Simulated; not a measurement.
# C2H8Si: molecular dynamics, part 2 of 2

The plan is to follow the molecule's vibrations and see whether its bonds hold. The start is relaxed first. Runs: 250 steps of 0.5 fs at constant energy, with velocities drawn for 1000 K; 250 steps of 0.5 fs at constant energy (fourth-order Milne integrator), with velocities drawn for 1000 K. SMILES of the start: C[SiH2]C.

RKS LDA/6-31G*.

### 8 Run 2

250 steps of 0.5 fs at constant energy (fourth-order milne integrator), with velocities drawn for 1000 K, from the relaxed start.

Input file input.yaml:

```yaml
crystal:
  periodic: [false, false, false]
  atoms:
    - { symbol: Si, position_ang: [-0.002971, 0.001891, -0.035647] }
    - { symbol: H, position_ang: [0.088853, -0.096661, 1.464691] }
    - { symbol: H, position_ang: [1.406549, 0.105081, -0.557959] }
    - { symbol: C, position_ang: [-0.958571, 1.541115, -0.505892] }
    - { symbol: H, position_ang: [-1.996641, 1.493419, -0.130095] }
    - { symbol: H, position_ang: [-0.488356, 2.448589, -0.086993] }
    - { symbol: H, position_ang: [-1.000036, 1.656769, -1.604061] }
    - { symbol: C, position_ang: [-0.811538, -1.543447, -0.714612] }
    - { symbol: H, position_ang: [-1.83412, -1.660793, -0.312699] }
    - { symbol: H, position_ang: [-0.883505, -1.497476, -1.816376] }
    - { symbol: H, position_ang: [-0.236864, -2.448588, -0.449057] }
basis:
  gaussian: { orbitals: "6-31G*" }
hamiltonian:
  xc: lda
md:
  timestep: 0.5
  n_steps: 250
  ensemble: nve_milne
  temperature: 1000.0
  initial_velocities: maxwell_boltzmann
  seed: 12586
```

Started as:

```sh
dft run input.yaml --threads 1 --pin off --max-ram 2048MiB --backend cpu --events-out ev --progress --plain --runs-dir out
```

Standard output, cut to the lines that bear on the results:

```text
Warning: RAYON_NUM_THREADS=1 ignored (pool sized by the plan → 1); use --threads N
[...]
Functional definition: SPW92
[...]
900 factors; their error is unknown
[...]
mean field -10028.48065519 eV, -368.5398665298 hartree, gradient 3.9e-5 eV, S^2 0.000000; 0 other end points of the search recorded, 0 dependent functions left out
[...]
reference -10028.48068136 eV, -368.5398674916 hartree; 17, 17 occupied and 48, 48 virtual orbitals, 900 factors
md step     0: t =     0.00 fs  T =  1000.0 K  F+E_penalty+E_count = -10028.48065519 eV  E_kin = 1.163340 eV  conserved = -10027.31731520 eV  (25 SCF iters)
[...]
md step    19: t =     9.50 fs  T =   343.0 K  F+E_penalty+E_count = -10027.71632870 eV  E_kin = 0.398989 eV  conserved = -10027.31733946 eV  (27 SCF iters)
[...]
md step    38: t =    19.00 fs  T =   500.5 K  F+E_penalty+E_count = -10027.89965054 eV  E_kin = 0.582302 eV  conserved = -10027.31734895 eV  (26 SCF iters)
[...]
md step    57: t =    28.50 fs  T =   359.8 K  F+E_penalty+E_count = -10027.73590419 eV  E_kin = 0.418583 eV  conserved = -10027.31732104 eV  (27 SCF iters)
[...]
md step    74: t =    37.00 fs  T =   532.6 K  F+E_penalty+E_count = -10027.93697565 eV  E_kin = 0.619644 eV  conserved = -10027.31733190 eV  (27 SCF iters)
md step    75: t =    37.50 fs  T =   533.5 K  F+E_penalty+E_count = -10027.93795048 eV  E_kin = 0.620620 eV  conserved = -10027.31733055 eV  (27 SCF iters)
```

### 9 More of the same log: dynamics from the start

The log, continued, cut to the lines that bear on the results:

```text
md step    76: t =    38.00 fs  T =   534.3 K  F+E_penalty+E_count = -10027.93896753 eV  E_kin = 0.621624 eV  conserved = -10027.31734345 eV  (27 SCF iters)
[...]
md step   100: t =    50.00 fs  T =   452.7 K  F+E_penalty+E_count = -10027.84406601 eV  E_kin = 0.526699 eV  conserved = -10027.31736750 eV  (27 SCF iters)
[...]
md step   124: t =    62.00 fs  T =   500.5 K  F+E_penalty+E_count = -10027.89958673 eV  E_kin = 0.582222 eV  conserved = -10027.31736472 eV  (26 SCF iters)
[...]
md step   148: t =    74.00 fs  T =   591.2 K  F+E_penalty+E_count = -10028.00509327 eV  E_kin = 0.687745 eV  conserved = -10027.31734822 eV  (27 SCF iters)
[...]
md step   172: t =    86.00 fs  T =   512.5 K  F+E_penalty+E_count = -10027.91360502 eV  E_kin = 0.596246 eV  conserved = -10027.31735892 eV  (27 SCF iters)
md step   173: t =    86.50 fs  T =   512.6 K  F+E_penalty+E_count = -10027.91364934 eV  E_kin = 0.596323 eV  conserved = -10027.31732586 eV  (27 SCF iters)
```

### 10 The output, continued: dynamics from the start

Output, continued, cut to the lines that bear on the results:

```text
md step   174: t =    87.00 fs  T =   499.7 K  F+E_penalty+E_count = -10027.89866989 eV  E_kin = 0.581350 eV  conserved = -10027.31732015 eV  (27 SCF iters)
[...]
md step   193: t =    96.50 fs  T =   606.9 K  F+E_penalty+E_count = -10028.02339160 eV  E_kin = 0.706061 eV  conserved = -10027.31733089 eV  (27 SCF iters)
[...]
md step   212: t =   106.00 fs  T =   489.0 K  F+E_penalty+E_count = -10027.88618190 eV  E_kin = 0.568822 eV  conserved = -10027.31735945 eV  (27 SCF iters)
[...]
md step   231: t =   115.50 fs  T =   452.8 K  F+E_penalty+E_count = -10027.84414254 eV  E_kin = 0.526817 eV  conserved = -10027.31732576 eV  (27 SCF iters)
[...]
md step   249: t =   124.50 fs  T =   404.5 K  F+E_penalty+E_count = -10027.78795457 eV  E_kin = 0.470571 eV  conserved = -10027.31738395 eV  (26 SCF iters)
[...]
Atom 1 at     0.247738     0.101887     1.440152 Å, force    -0.378067    -0.226236     1.375664 eV/Å
Atom 2 at     1.498320     0.185759    -0.403367 Å, force    -0.423535    -0.079467    -0.164416 eV/Å
Atom 3 at    -0.970855     1.418074    -0.583628 Å, force    -0.547986     0.216029     0.724015 eV/Å
Atom 4 at    -1.956402     1.456759    -0.136931 Å, force    -0.739883    -0.354980     1.008289 eV/Å
Atom 5 at    -0.480120     2.272826    -0.128486 Å, force     0.260423     1.007763    -0.469991 eV/Å
Atom 6 at    -1.317952     1.518713    -1.611951 Å, force     0.987726     0.113321    -0.780654 eV/Å
Atom 7 at    -0.851143    -1.458623    -0.771527 Å, force     0.089459     0.564610     1.135556 eV/Å
Atom 8 at    -1.724640    -1.357814    -0.098986 Å, force    -0.484723    -0.716600    -0.283386 eV/Å
Atom 9 at    -1.168048    -1.144606    -1.774187 Å, force     0.069864    -0.061117    -0.174523 eV/Å
Atom 10 at    -0.430292    -2.468463    -0.750583 Å, force     0.003529    -0.148248     0.048383 eV/Å
Dipole moment:    -0.260304    -0.006689    -0.018745 e Å
```

Wall time 4.5 min (1 thread of Arm Neoverse V2, shared host); peak memory 0.097 GiB.

### 11 What the atoms did

One step in 10; energies are changes from step 0:

```csv
time (fs),T (K),potential energy change (meV/atom),total energy change (meV/atom)
0.0,1000,0.0,0.00
5.0,443,58.9,0.00
10.0,354,68.3,0.00
15.0,469,56.1,0.00
20.0,529,49.8,0.00
25.0,660,36.0,0.00
30.0,322,71.7,0.00
35.0,524,50.3,0.00
40.0,521,50.6,0.00
45.0,354,68.3,-0.01
50.0,453,57.9,0.00
55.0,519,50.9,-0.01
60.0,579,44.6,0.00
65.0,318,72.1,0.00
70.0,459,57.2,0.00
75.0,626,39.5,0.00
80.0,649,37.1,0.00
85.0,495,53.4,0.00
90.0,305,73.5,0.00
95.0,597,42.6,0.00
100.0,474,55.6,0.00
105.0,503,52.5,0.00
110.0,709,30.8,0.00
115.0,460,57.1,0.00
120.0,457,57.4,0.00
125.0,432,60.0,0.00
```

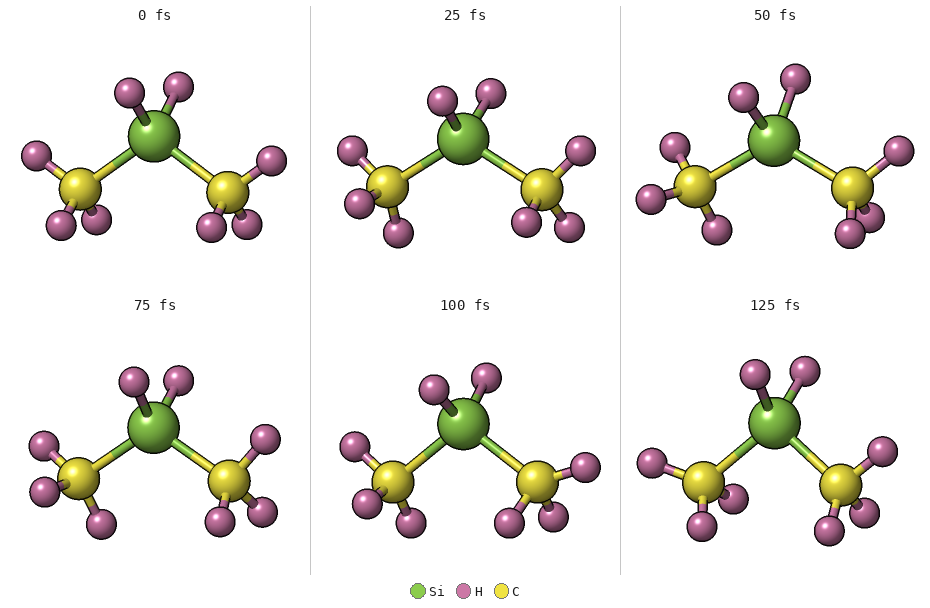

Six frames of the run, seen from a chosen angle. Sticks join atoms within a bonding distance in each frame.

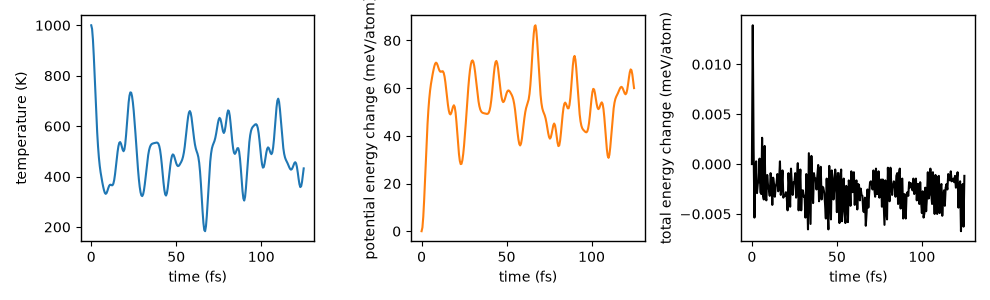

Time series of the run, each on its own scale.

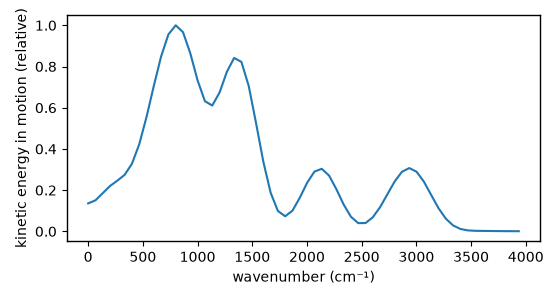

Power spectrum of the mass-weighted velocities; a run of 125 fs resolves no finer than about 530 cm⁻¹.

Maxima of the velocity power spectrum (cm⁻¹, relative height; resolution about 530 cm⁻¹): 800 (100), 1330 (84), 2130 (30), 2940 (31).

### 12 Frames from the trajectory

Extended XYZ, with forces in eV/Å:

```xyz
11
time_fs=15.5 T=498 dE=0.5839
Si   -0.045   -0.006   -0.048    1.568    0.440   -1.424
H     0.287    0.062    1.393   -0.380   -0.264    0.562
H     1.335    0.310   -0.622   -0.144   -0.274    0.005
C    -0.964    1.559   -0.509    1.091    1.863    0.732
H    -1.926    1.675    0.036   -0.199    0.000   -0.817
H    -0.321    2.333    0.064   -0.487   -0.881   -0.356
H    -0.857    2.030   -1.549   -0.758   -1.108    0.907
C    -0.743   -1.611   -0.713   -1.446    0.865    0.584
H    -1.809   -1.384   -0.396    0.352   -0.759   -0.295
H    -0.780   -1.653   -1.817    0.261   -0.008    0.142
H    -0.444   -2.571   -0.262    0.144    0.126   -0.039
11
time_fs=31.0 T=345 dE=0.7620
Si   -0.024    0.008   -0.103   -1.460    0.006    0.192
H    -0.097   -0.188    1.345    0.697    0.060    0.937
H     1.359    0.103   -0.743   -0.306   -0.066    0.352
C    -0.939    1.635   -0.401   -0.103   -1.585    0.169
H    -2.027    1.662   -0.272   -0.153   -0.100    1.240
H    -0.364    2.419    0.090   -0.116    0.649   -0.243
H    -0.989    1.624   -1.460    0.822    0.981   -1.922
C    -0.812   -1.610   -0.661    2.351   -0.793   -0.897
H    -1.845   -1.922   -0.734   -0.788    0.384    0.300
H    -0.365   -1.785   -1.672   -0.394   -0.033    0.026
H    -0.254   -2.397   -0.065   -0.551    0.497   -0.155
11
time_fs=47.0 T=467 dE=0.6204
Si   -0.069    0.011   -0.090    1.932   -0.558   -1.493
H     0.307   -0.141    1.314   -0.495    0.052    1.029
H     1.371   -0.120   -0.568   -0.112    0.444   -0.261
C    -0.901    1.634   -0.436   -0.840    0.961   -0.538
H    -1.872    1.475    0.075   -0.394    0.159   -0.398
H    -0.534    2.546    0.094    0.469   -0.544   -0.067
H    -1.083    1.983   -1.516    0.162   -0.827    1.174
C    -0.754   -1.644   -0.720   -1.412    1.439    1.028
H    -1.874   -1.588   -0.603    0.565   -0.476   -0.603
H    -0.372   -2.072   -1.647   -0.153    0.216   -0.418
H    -0.425   -2.254    0.107    0.278   -0.865    0.545
11
time_fs=62.5 T=491 dE=0.5922
Si   -0.016   -0.010   -0.094   -0.812    0.943   -0.511
H    -0.108    0.105    1.353    0.526   -0.272    1.068
H     1.342    0.322   -0.702   -0.127   -0.474    0.304
C    -0.976    1.605   -0.442    1.337    0.525    0.186
H    -1.945    1.674    0.141    0.666    0.116   -0.941
H    -0.213    2.331    0.031   -1.001   -0.624   -0.177
H    -0.929    1.942   -1.516   -0.835   -0.333    0.615
C    -0.778   -1.618   -0.658    0.484   -1.107   -0.762
H    -1.851   -1.569   -0.820   -0.768    0.481    0.246
H    -0.422   -1.752   -1.714    0.128   -0.373    0.474
H    -0.649   -2.590   -0.072    0.402    1.119   -0.502
11
time_fs=78.0 T=573 dE=0.4968
Si   -0.011    0.010   -0.064    0.251   -0.750   -0.924
H     0.201   -0.127    1.378   -0.100    0.039    0.849
H     1.432    0.161   -0.560   -0.435    0.019   -0.065
C    -0.952    1.553   -0.463   -0.996   -1.237    0.061
H    -1.971    1.685   -0.118   -0.563   -0.415    1.396
H    -0.349    2.287    0.004    0.752    1.775    0.024
H    -1.252    1.671   -1.488    1.069    0.424   -1.436
C    -0.807   -1.581   -0.707   -0.420    1.446   -0.725
H    -1.916   -1.399   -0.685    0.543   -0.493    0.120
H    -0.515   -1.809   -1.749   -0.069    0.121    0.016
H    -0.488   -2.403   -0.099   -0.030   -0.929    0.683
11
time_fs=94.0 T=581 dE=0.4872
Si    0.008   -0.002   -0.022    1.079    0.468   -1.304
H     0.192   -0.237    1.412   -0.029    0.009    0.763
H     1.392   -0.037   -0.671   -0.183    0.173    0.287
C    -0.955    1.544   -0.490   -0.302    0.490   -0.069
H    -1.915    1.331    0.072    0.156    0.317   -1.030
H    -0.739    2.656   -0.327    0.363   -1.413    0.203
H    -0.999    1.414   -1.616   -0.695    0.100    0.832
C    -0.839   -1.494   -0.753    0.980   -1.385    0.822
H    -1.899   -1.502   -0.500   -0.546   -0.137   -0.197
H    -0.636   -1.772   -1.810   -0.274    0.552    0.161
H    -0.373   -2.373   -0.173   -0.549    0.828   -0.468
11
time_fs=109.5 T=701 dE=0.3478
Si    0.062   -0.001   -0.007   -1.275   -0.019   -0.640
H     0.025   -0.048    1.446    0.377   -0.010    0.998
H     1.475    0.120   -0.569   -0.358   -0.091    0.170
C    -1.016    1.463   -0.524    0.011    0.023   -0.725
H    -2.069    1.459   -0.084    1.168    0.062   -0.387
H    -0.461    2.389   -0.322   -0.243    0.392    0.520
H    -1.065    1.501   -1.649   -0.326   -0.309    0.517
C    -0.870   -1.472   -0.718   -0.299   -0.026   -0.556
H    -1.971   -1.578   -0.538    0.479    0.541    0.436
H    -0.836   -1.187   -1.795    0.154   -0.658   -0.049
H    -0.468   -2.483   -0.533    0.311    0.094   -0.283
11
time_fs=125.0 T=432 dE=0.6602
Si    0.033   -0.002    0.021    1.163   -0.315   -2.419
H     0.248    0.102    1.440   -0.378   -0.226    1.376
H     1.498    0.186   -0.403   -0.423   -0.080   -0.164
C    -0.971    1.418   -0.584   -0.548    0.216    0.724
H    -1.956    1.457   -0.137   -0.740   -0.355    1.008
H    -0.480    2.273   -0.129    0.260    1.008   -0.470
H    -1.318    1.519   -1.612    0.988    0.113   -0.781
C    -0.851   -1.459   -0.771    0.089    0.565    1.136
H    -1.725   -1.358   -0.099   -0.485   -0.717   -0.283
H    -1.168   -1.145   -1.774    0.070   -0.061   -0.174
H    -0.430   -2.469   -0.751    0.004   -0.148    0.048
```

Reading of run 2. The temperature starts at 1000 K and averages 493 K in the second half, where it ranges from 183 to 709 K. About half is expected from a start at a minimum: kinetic energy passes into potential energy until both shares match. The total energy strays from its start by at most 0.01 meV/atom, under 0.1 % of the mean kinetic energy, which is good for a step of 0.5 fs. No bond forms or breaks.

### 13 Summary of results

What follows sums up all 2 parts.

| quantity | value |
| --- | --- |
| relaxation of the start | 8 moves, 0.182 eV lower |
| run 1: length | 250 steps of 0.5 fs |
| run 1: temperature, first and last step | 1000 and 284 K |
| run 1: temperature, second half | mean 514 K, from 274 to 797 K |
| run 1: potential energy, second half | +52 meV/atom from this run's first step |
| run 1: largest change of the total energy | 0.36 meV/atom |
| run 1: bonds formed or broken | 0 |
| run 2: length | 250 steps of 0.5 fs |
| run 2: temperature, first and last step | 1000 and 432 K |
| run 2: temperature, second half | mean 493 K, from 183 to 709 K |
| run 2: potential energy, second half | +54 meV/atom from this run's first step |
| run 2: largest change of the total energy | 0.01 meV/atom |
| run 2: bonds formed or broken | 0 |

In words: Mean temperatures of the second halves: 514 K, 493 K. No bond formed or broke in any run. 125 fs on 11 atoms is far too short and small for converged averages. The nuclei move classically, without zero-point motion, which matters most for hydrogen.
